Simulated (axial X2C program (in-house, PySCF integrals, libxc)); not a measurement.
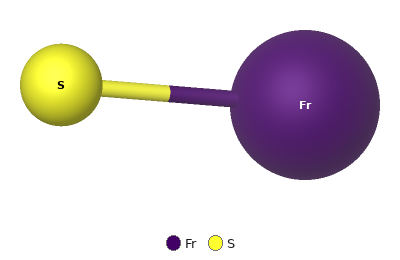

Fig. 1: The molecule at the reference distance of 3.116 Å.

FrS: relativistic diatomic calculation

FrS, single determinant with M_S = 1/2 and |Λ| = 1. Computed at this level: PBE0, spin-free X2C-1e, Fr dyall-cv3z, S dyall-av3z (cores contracted) (axial X2C program (in-house, PySCF integrals, libxc)).

### Output
```
spin-free X2C-1e  PBE0
basis functions 243  fitting functions 1243  grid points 5086
iter        total energy     max residual
   1     -24664.482047633     9.45e-01
   2     -24664.485987715     3.13e-04
   3     -24664.485989291     3.27e-04
   4     -24664.485989425     5.19e-05
   5     -24664.485989486     1.74e-05
   6     -24664.485989488     9.59e-06
converged
one-electron -34080.91865122  Coulomb 9644.42588168  exact exchange -114.34114586  xc functional -350.04959578  nuclear repulsion 236.39752169
```

### The points of the curve

| R (Å) | E (hartree) | dipole (D; origin at the first atom, positive when the second is positive) | highest filled (eV) | lowest empty (eV) |
| --- | --- | --- | --- | --- |
| 2.711 | −24664.468671 | −7.64 | −4.87 | −2.79 |
| 2.836 | −24664.478791 | −8.44 | −4.88 | −2.58 |
| 2.929 | −24664.483096 | −9.00 | −4.81 | −2.44 |
| 3.022 | −24664.485332 | −9.55 | −4.68 | −2.31 |
| 3.116 | −24664.485989 | −10.09 | −4.56 | −2.19 |
| 3.225 | −24664.485290 | −10.69 | −4.43 | −2.06 |
| 3.334 | −24664.483463 | −11.28 | −4.31 | −1.95 |
| 3.474 | −24664.480008 | −12.02 | −4.17 | −1.81 |
| 3.646 | −24664.474801 | −12.89 | −4.02 | −1.67 |

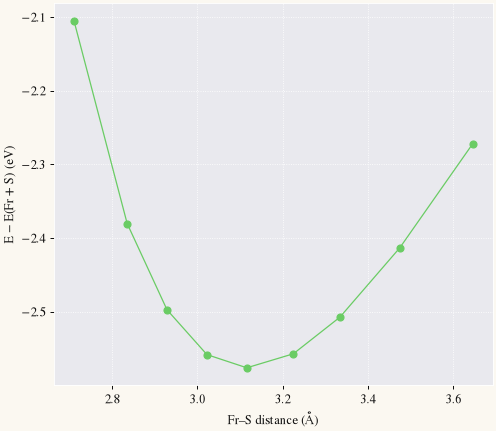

Fig. 2: Energy at 9 bond lengths, for one set of occupations held fixed; the line joins the points. A polynomial of degree 6 through 9 points gives rₑ = 3.117 Å, ωₑ = 188.1 cm⁻¹, ωₑxₑ = 0.60 cm⁻¹ and Bₑ = 0.06205 cm⁻¹. The minimum lies 2.58 eV below Fr + S, each computed as one determinant at the same level.

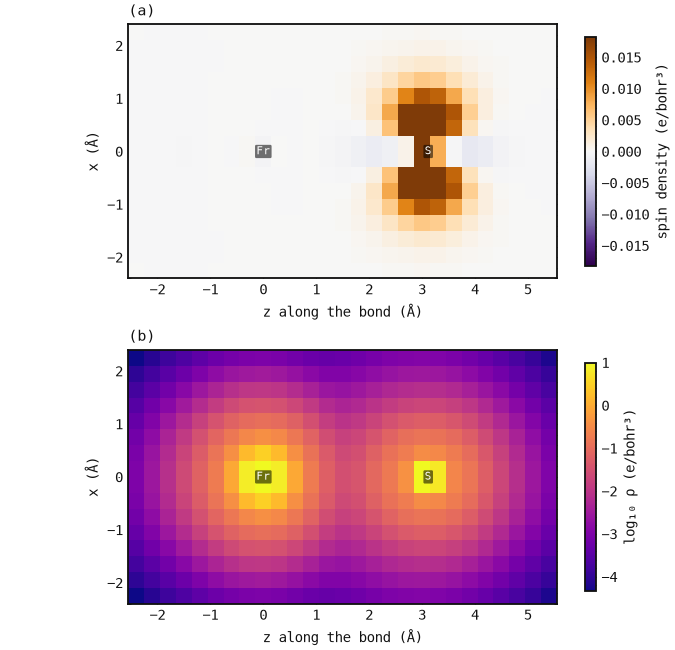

Fig. 3: (a) spin density; (b) electron density on a logarithmic scale, in a plane that holds the axis, at 3.12 Å, on points 0.3 Å apart (one half computed, the other mirrored); the structure near the nuclei is finer than these points.

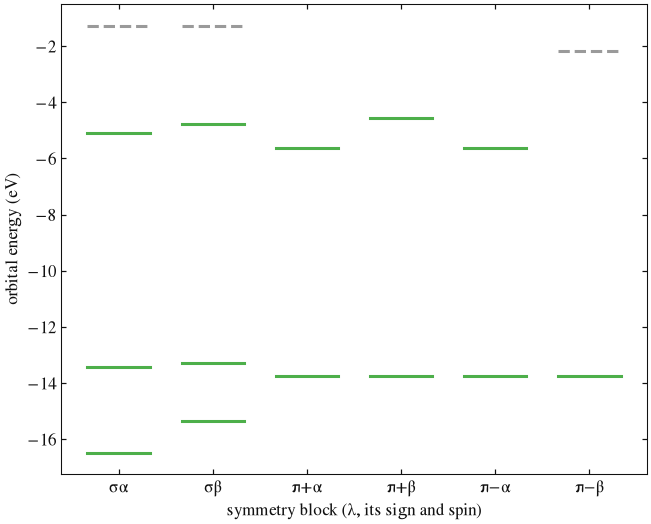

Fig. 4: Orbital energies near the frontier at 3.12 Å, filled (solid) and empty (dashed); a label such as π−α means λ = −1 and α spin. The highest filled orbital (π+β; 93 % S p, 5 % Fr d) lies at −4.56 eV, the lowest empty one (π−β; 89 % S p, 8 % Fr d) at −2.19 eV.

### Input file
```
{"zs": [87, 16], "q": 0, "bas": ["dyall-cv3z", "dyall-av3z"], "levels": ["PBE0", "HF", "BLYP"], "cc": true, "r0": 3.12, "thr": -2.0, "nmax": 90, "npts": 10, "nst": 2, "ntry": 6}
```

The line is the task of a batch: nuclear charges, charge, bases, the levels to run, a first guess of the distance and further settings. This report covers PBE0 without spin-orbit coupling. The log is that of the reference distance 3.116 Å.

The run was one of a batch that the task file lists, launched with:
```bash
python <driver script> task.json out
```

### Key numbers

```
                    quantity                                                                 value
                     outcome                                                             converged
              bond length rₑ                                                               3.117 Å
                          ωₑ                                                            188.1 cm⁻¹
       energy at the minimum                                                  −24664.48599 hartree
   depth below the fragments                                                               2.58 eV
largest ⟨S²⟩ along the curve                                                                  0.76
                    hardware  1 thread of Arm Neoverse V1, 24 GiB of memory available, shared host
                   wall time                                                                  14 s
                 peak memory                                                               1.1 GiB
```

### Remarks

Limits: 9 of the 10 points asked for were kept.
